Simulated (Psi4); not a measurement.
C₅H₈O₂, SMILES CC(=O)CC(C)=O, geometry in Å:

```xyz
15

C     -1.2491     1.3997    -1.1988
C     -0.0447     0.5068    -1.1140
O      1.0484     0.8208    -1.5169
C     -0.2608    -0.8263    -0.4032
C      0.0207    -0.5823     1.0767
C      1.4478    -0.7693     1.5053
O     -0.8542    -0.2045     1.8168
H     -0.9623     2.3927    -1.5661
H     -1.9931     0.9534    -1.8782
H     -1.7255     1.4697    -0.2078
H     -1.2999    -1.1671    -0.5034
H      0.4399    -1.5585    -0.8263
H      1.5876    -0.4095     2.5320
H      2.1140    -0.2367     0.8079
H      1.7144    -1.8370     1.4468
```

Unscaled harmonic wavenumbers and double-harmonic intensities, PBE0/def2-SVP (dispersion D4), Psi4, at a geometry relaxed at this level, isolated molecule. Modes within 2 cm⁻¹ of each other count as one line, with their intensities summed. Lorentzian lines of 16 cm⁻¹ full width. Close modes add up in the curve.

> Which lines are the most intense, and is the structure a minimum?

The most intense lines lie at 1851.7 cm⁻¹ (349.6 km/mol), 1251.8 cm⁻¹ (199.4 km/mol) and 1369.4 cm⁻¹ (148.5 km/mol). It has no imaginary mode, so it is a minimum.

| cm⁻¹ | km/mol |
| --- | --- |
| 50.4 | 11.2 |
| 60.2 | 7.4 |
| 142.9 | 0.7 |
| 177.5 (×2) | 1.1 |
| 327.8 | 1.0 |
| 419.2 | 1.3 |
| 497.8 | 6.0 |
| 506.7 | 0.6 |
| 555.1 | 27.2 |
| 629.6 | 1.8 |
| 808.9 | 0.2 |
| 830.9 | 7.1 |
| 902.1 | 12.3 |
| 938.7 | 0.4 |
| 982.1 | 0.6 |
| 1053.6 | 2.6 |
| 1070.0 | 1.7 |
| 1131.0 | 1.2 |
| 1192.9 | 73.3 |
| 1251.8 | 199.4 |
| 1271.5 | 20.5 |
| 1369.4 | 148.5 |
| 1374.3 | 10.9 |
| 1427.9 | 9.7 |
| 1431.7 | 22.2 |
| 1442.6 (×2) | 19.8 |
| 1449.4 | 15.5 |
| 1851.7 | 349.6 |
| 1877.0 | 24.9 |
| 3057.5 (×2) | 1.8 |
| 3103.3 | 0.9 |
| 3147.6 (×2) | 1.3 |
| 3188.8 | 1.9 |
| 3202.0 (×2) | 4.9 |

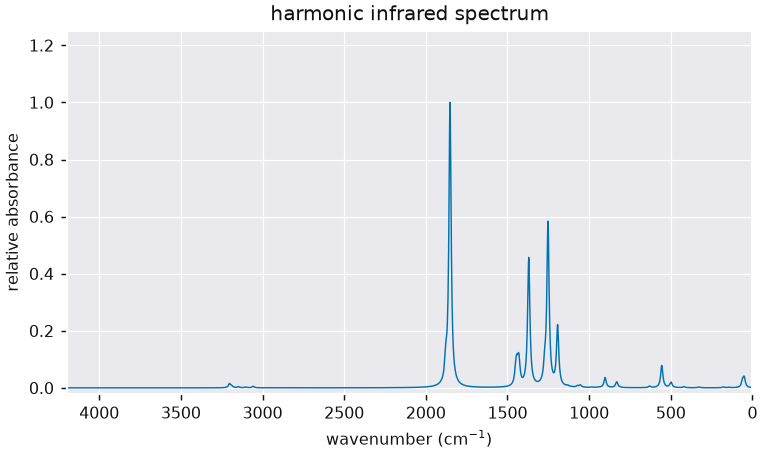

Caveats: double-zeta basis; one conformer of a flexible molecule.

Run time: a run of the Psi4 calculation behind this (15 atoms in its input) took 27 min of wall time on one thread of Intel Xeon Platinum 8488C (Sapphire Rapids). Command: `psi4 -n 1 job.in job.out`. The host was shared, so the time is rough.
